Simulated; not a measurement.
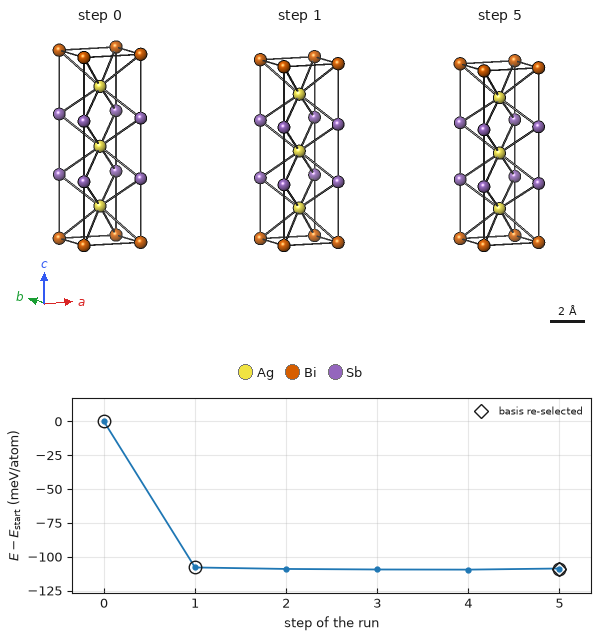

Frames of a relaxation of crystalline Ag3BiSb2 (built on the Mg3HgAu2-123 type type), marked on the history of the run. The picture is a ball-and-stick view of the cell of the calculation, seen slightly off an axis.

Computed with an electronic-structure code, DFT, PBEsol, plane waves, PAW. Set-up: plane-wave cutoff 420 eV; k-point mesh 6 × 6 × 2; occupations fermi dirac; smearing width 0.03 eV; no spin polarisation; cell and atoms relaxed; force threshold 0.01 eV/Å; at most 120 steps.

What happens along the run?

Answer. The largest moves relative to the cell, 0.016 Å, are those of Sb atoms. Largest moves by element: Sb 0.016 Å, Ag 0.009 Å. Bi stays in place. The volume changes by −13.8 %, with a = b 3.699 → 3.563 Å (−3.7 %), c 11.337 → 10.534 Å (−7.1 %). Near-neighbour distances that change, for instance: Ag–Sb 3.167 → 3.003 Å, Ag–Bi 3.330 → 3.169 Å, Ag–Sb 3.188 → 3.044 Å. The space group stays P4/mmm (No. 123). After 4 accepted moves (5 points after the start) the energy has fallen by 109 meV per atom. Largest force component: 0.097 eV/Å at the start, 0.0092 eV/Å at the end. The pressure goes from −8.28 to 0.02 GPa. At 1 point the geometry stayed and the basis and grid were re-selected for the new cell (energy shift of 0.8 meV per atom at most each time). Energy changes below include the shifts from bases selected anew. From step 0 to 1: volume −13.3 %, energy −108 meV per atom. From step 1 to 5: Sb atoms move most (0.02 Å), volume −0.6 %, energy −0.8 meV per atom.

```json
{"step": "0", "E − E(0), meV/atom": "0.00", "largest force component, eV/Å": "0.0970", "pressure, GPa": "-8.28", "volume, Å³/atom": "25.853", "note": ""}
{"step": "1", "E − E(0), meV/atom": "-107.83", "largest force component, eV/Å": "0.0953", "pressure, GPa": "-0.40", "volume, Å³/atom": "22.415", "note": ""}
{"step": "2", "E − E(0), meV/atom": "-108.95", "largest force component, eV/Å": "0.0226", "pressure, GPa": "0.20", "volume, Å³/atom": "22.237", "note": ""}
{"step": "3", "E − E(0), meV/atom": "-109.35", "largest force component, eV/Å": "0.0176", "pressure, GPa": "0.05", "volume, Å³/atom": "22.275", "note": ""}
{"step": "4", "E − E(0), meV/atom": "-109.45", "largest force component, eV/Å": "0.0092", "pressure, GPa": "0.02", "volume, Å³/atom": "22.281", "note": ""}
{"step": "5", "E − E(0), meV/atom": "-108.62", "largest force component, eV/Å": "0.0092", "pressure, GPa": "0.02", "volume, Å³/atom": "22.281", "note": "same geometry, new basis"}
```

Cost: the PBEsol relaxation behind this (6 atoms in its input) took 31 s of wall time on 2 threads of Arm Neoverse V2, with a peak memory of 0.54 GiB. Command: `dft run input.yaml --threads 2 --pin off --max-ram 2211MiB --backend cpu --events-out ev --progress --plain --runs-dir out`. The host was shared with other jobs. The program was a development build.
